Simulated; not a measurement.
# FeCo₂: single-point calculation

FeCo₂ (P-62m, 6 atoms in the cell), computed with DFT, PBE, plane waves, PAW.

The structure was made by a generator, so it may or may not be a known phase. The run did not end well. Figures and captions count atoms from 1; the log counts them from 0 in places.

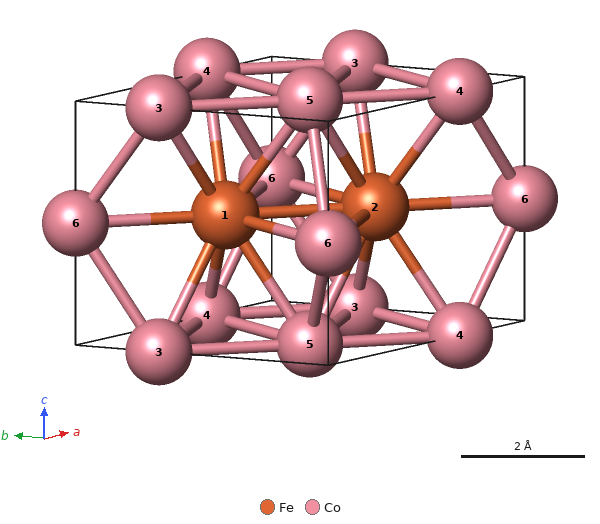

The structure as given in the input (ball-and-stick view of the cell of the calculation, seen at an oblique angle; atoms are numbered from 1 in the order of the input). An atom can appear more than once, as a periodic image.

The input:
```yaml
crystal:
  lattice:
    - [4.3364612003, 0.0, 0.0]
    - [-2.1682306002, 3.7554855619, 0.0]
    - [0.0, 0.0, 4.1188697166]
  atoms:
    - { symbol: Fe, position: [0.3333333333, 0.6666666667, 0.5], spin: -2.75 }
    - { symbol: Fe, position: [0.6666666667, 0.3333333333, 0.5], spin: -2.75 }
    - { symbol: Co, position: [0.0, 0.6700296968, 0.0], spin: -1.85 }
    - { symbol: Co, position: [0.6700296968, 0.0, 0.0], spin: -1.85 }
    - { symbol: Co, position: [0.3299703032, 0.3299703032, 0.0], spin: -1.85 }
    - { symbol: Co, position: [0.0, 0.0, 0.5], spin: -1.79 }
  symmetry: { detect: false }
basis:
  ecutwfc: 420
kpoints:
  mp_grid: { grid: [12, 12, 10] }
hamiltonian:
  xc: pbe
scf:
  occupations: { method: fermi_dirac, width: 0.2 }
  n_extra_bands: 32
output:
  forces: true
  eigenvalues: true
  stress: true
magnetization:
  spin_polarized: true
```

Run on 4 threads of AMD EPYC (Zen 3), 189 GiB of memory available, shared host.

Launch command:
```bash
dft run input.yaml --threads 4 --pin off --max-ram 8192MiB --backend cpu --events-out ev --progress --plain --runs-dir out
```

What the program printed:
```
scf.n_extra_bands = 32 over 50 filled bands (N_el = 100.0): the run solves 82 bands
Engine: dft, x86_64-unknown-linux-gnu
Pseudopotentials: kind: paw
Pseudopotential: Fe, paw, valence charge 16, recommended cutoff 420 eV (normal), Fe.paw
Pseudopotential: Co, paw, valence charge 17, recommended cutoff 420 eV (normal), Co.paw
Functional definition: PBE
  parameter kappa = 0.804
  parameter beta = 0.06672455060314922
  exchange = pbe_x(kappa = kappa, mu = beta*pi^2/3)
  correlation = pbe_c(beta = beta)
Crystal: 6 atoms, lattice volume = 67.078 Å³
Basis set: ecut = 420 eV, 1303 PW (Γ), exchange–correlation on 60×60×60 points (8 copies of the dense FFT grid, shifted against one another)
Bands: 82, of which v1, the nominal top of the filled ones, is band 50 counted from 1 (49 counted from 0)
Symmetry: 1 space group operations
k-points: 724 of 1440 (time reversal used)
Non-local potential: Fe, projectors of the file, l = 0: 3, l = 1: 2, l = 2: 3, l = 3: 1
Non-local potential: Co, projectors of the file, l = 0: 3, l = 1: 2, l = 2: 3, l = 3: 1
PAW form: soft (Blöchl's): semilocal exchange-correlation on the pseudo side does not see the compensation charge
PAW one-centre angular grid: Fe, 590 points (default); XC on 64 Gauss nodes
PAW one-centre angular grid: Co, 590 points (default); XC on 64 Gauss nodes
Initial density: superposition of atomic densities (chi_scale 0.1, normalization cell)
Starting moments: Σ|m| = 12.84 μB on 6 of 6 sites
Initial wavefunctions: pseudopotential atomic-orbital guess
Functional: x = pbe(κ = 0.804, μ = 0.2195149727645171), c = pbe(β = 0.06672455060314922)
SCF iter   1: F=—  HF=-29465.455743 eV  |F-HF|=—  |Δ(HF+E_count)|=         —  Δρ=1.31e-1 (↑5.48e-2 ↓1.31e-1)  dr2=9.51e0  dr2_m=2.56e0  M=-8.688 μB ∫|m|=9.012 μB  β_m=0.30  ethr=3.10e-3  ⟨swp⟩=4.9  Hψ=395620  notcnv=0  defer=12991
Mixer restart at iter 1: flushing history
preconditioner: auto → Kerker (q_TF=auto, 2.916 Å⁻¹)  [metal: Δε(μ)=0.002 eV  Ē_g=14.042 eV  σ=0.200 eV  W_gap=0.00  n_scr=26 (ndim 8)  ℏωp=32.7 eV  f_vac=0.000  D(μ)=9.91/eV (n_scr^D=150)]
spin=Collinear: Kerker preconditioning applied to the charge; magnetization (m = ρ↑ − ρ↓) channel mixes plain (no charge-response kernel on spin).
SCF iter   2: F=—  HF=-29461.924678 eV  |F-HF|=—  |Δ(HF+E_count)|=    3.53e0  Δρ=3.02e-2 (↑3.02e-2 ↓1.54e-2)  dr2=4.03e-1  dr2_m=2.42e-1  M=-10.743 μB ∫|m|=11.165 μB  β_m=0.31  ethr=3.10e-3  ⟨swp⟩=2.2  Hψ=194990  notcnv=0  defer=23025
SCF iter   3: F=—  HF=-29463.112084 eV  |F-HF|=—  |Δ(HF+E_count)|=    1.19e0  Δρ=2.23e-2 (↑1.77e-2 ↓2.23e-2)  dr2=5.92e-2  dr2_m=2.15e-1  M=-10.943 μB ∫|m|=11.441 μB  β_m=0.61  ethr=4.03e-4  ⟨swp⟩=1.5  Hψ=127552  notcnv=0  defer=23025
SCF iter   4: F=—  HF=-29465.305390 eV  |F-HF|=—  |Δ(HF+E_count)|=    2.19e0  Δρ=2.09e-2 (↑1.03e-2 ↓2.09e-2)  dr2=2.56e-1  dr2_m=7.18e-2  M=-10.878 μB ∫|m|=11.529 μB  β_m=0.81  ethr=5.92e-5  ⟨swp⟩=2.0  Hψ=214428  notcnv=0  defer=23024
SCF iter   5: F=—  HF=-29465.695080 eV  |F-HF|=—  |Δ(HF+E_count)|=   3.90e-1  Δρ=1.07e-2 (↑3.01e-3 ↓1.07e-2)  dr2=5.63e-2  dr2_m=1.91e-2  M=-10.711 μB ∫|m|=11.432 μB  β_m=0.67  ethr=5.92e-5  ⟨swp⟩=2.0  Hψ=223601  notcnv=0  defer=23062
SCF iter   6: F=—  HF=-29465.689473 eV  |F-HF|=—  |Δ(HF+E_count)|=   5.61e-3  Δρ=5.47e-3 (↑2.16e-3 ↓5.47e-3)  dr2=1.76e-2  dr2_m=5.71e-3  M=-10.658 μB ∫|m|=11.380 μB  β_m=0.75  ethr=5.63e-5  ⟨swp⟩=2.5  Hψ=172073  notcnv=0  defer=22122
```

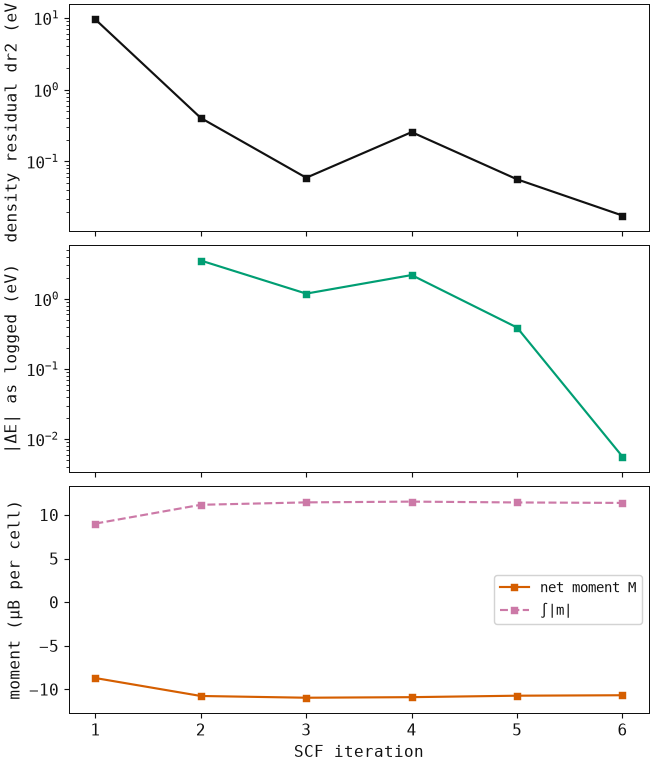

Convergence of the self-consistent field: density residual dr2, size of the energy change and magnetic moment against the SCF iteration. The run ended after 6 iterations. The net moment goes from −8.7 to −10.7 μB per cell.

Outcome:

| quantity | value |
| --- | --- |
| outcome | stopped at the time limit |
| space group (tolerance 0.01 Å) | P-62m (189) |
| wall time | 6.8 min (CPU time 22 min) |
| peak memory | 5.3 GiB |

What went wrong:

Settings chosen away from the usual ones: scf.occupations.method set to fermi_dirac (from gaussian); scf.occupations.width set to 0.2 (from 0.1); crystal.symmetry set to {"detect": false}; scf.n_extra_bands set to 32. The run was cut off by its time limit, so the output is incomplete.
